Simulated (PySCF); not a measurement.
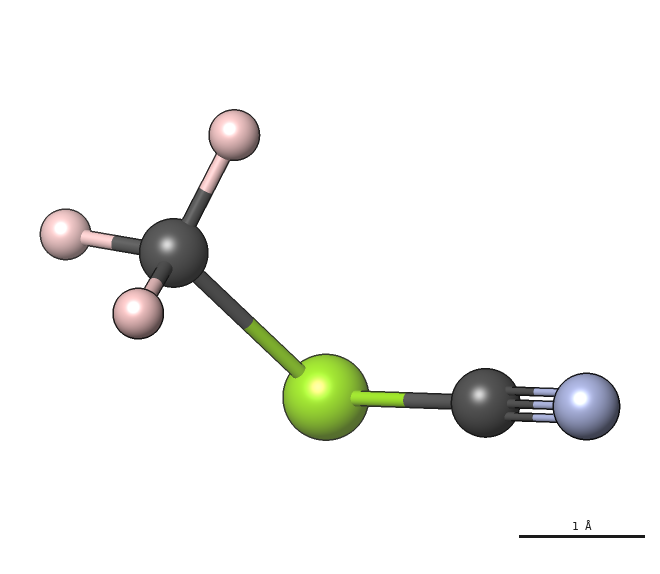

Double and triple bonds are drawn as two and three sticks. Colours: carbon dark grey, selenium green, nitrogen light blue, hydrogen pink.

The geometry was computed by an optimisation with GFN2-xTB. No frequency run is at hand to confirm it as a minimum.

Description:

The molecule is C₂H₃NSe. Its SMILES string is `C[Se]C#N`. It has no ring. Among its groups: nitrile. The point group is Cs. Coordination: 1 C tetrahedral; 1 Se bent; 1 C linear.

More results for the same structure follow; atom numbers are the same in all pictures, views and colours differ.

**Polarisability**

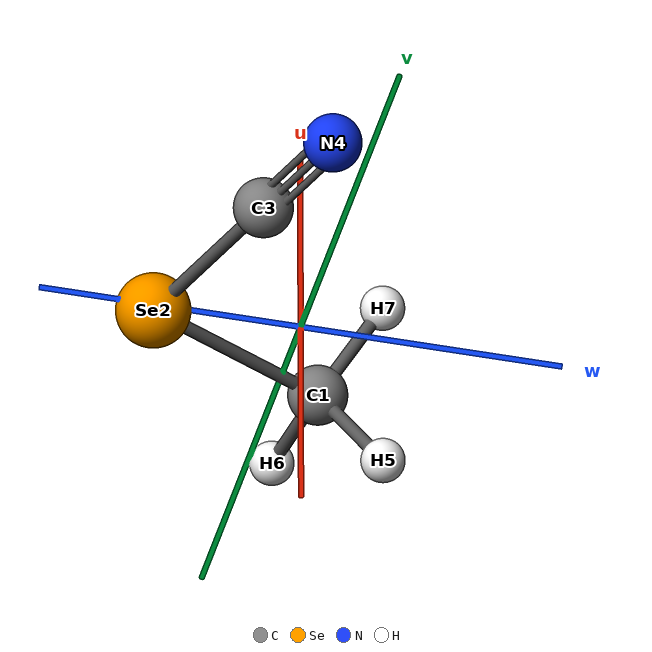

The lines u, v and w are the principal axes of the static dipole polarisability. No frequency run is at hand to confirm it as a minimum. Method: ωB97X-D/def2-SVPD (PySCF 2.14.0).

Question: Along which axis is the molecule most polarisable, and along which least?

Answer: Most along v (close to the long direction C1···N4), least along u.

Question: Give the three principal values.

Answer: u 42.2, v 70.3, w 52.2 bohr³; mean 54.9, anisotropy 24.7 bohr³.

**Excitation**

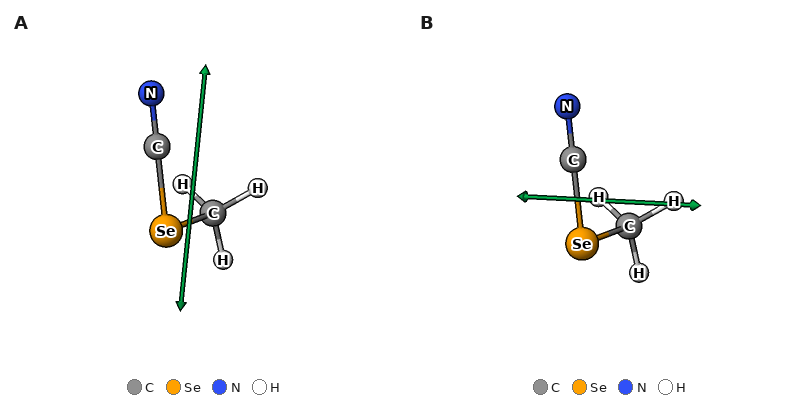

The double arrows show the directions of two transition dipoles from the ground state (lengths mean nothing). No frequency run is at hand to confirm it as a minimum. Level of theory: TDDFT ωB97X-D/def2-SVPD, vertical, gas phase, core orbitals frozen in the response (PySCF 2.14.0).

Question: One belongs to singlet state 4 and one to singlet state 5. Which is which?

Answer: A: state 4, 6.87 eV (180 nm), oscillator strength 0.053, mainly HOMO → LUMO+3 (weight 0.56).
B: state 5, 7.32 eV (169 nm), oscillator strength 0.033, mainly HOMO → LUMO+2 (weight 0.65).

**Core levels**

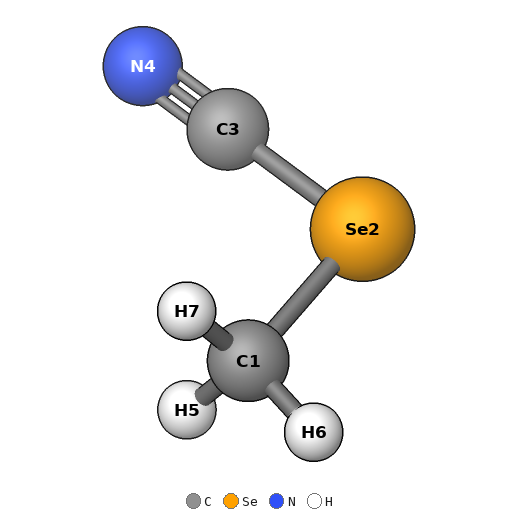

No frequency run is at hand to confirm it as a minimum. Method: delta-SCF UKS SCAN, pcX-2 on the ionised atom, pcseg-1 elsewhere, spin-free X2C (PySCF 2.14.0).

Give the core-electron binding energies (to vacuum) of C1 1s, C3 1s, N4 1s.

```tsv
atom	level	binding energy (eV)
C1	1s	291.9
C3	1s	292.2
N4	1s	404.8
```

The geometry is semi-empirical. Around Se such bond lengths and angles can be off by a tenth of an ångström or more and by several degrees, and values that hang on the shape move with them.

Of two timed runs behind this (inputs of 7 atoms), the shorter needed 6.4 s of wall time and the longer 6.9 s, on one thread (processor not recorded). Of these: TDDFT wB97X-D/def2-SVPD, 6.9 s.
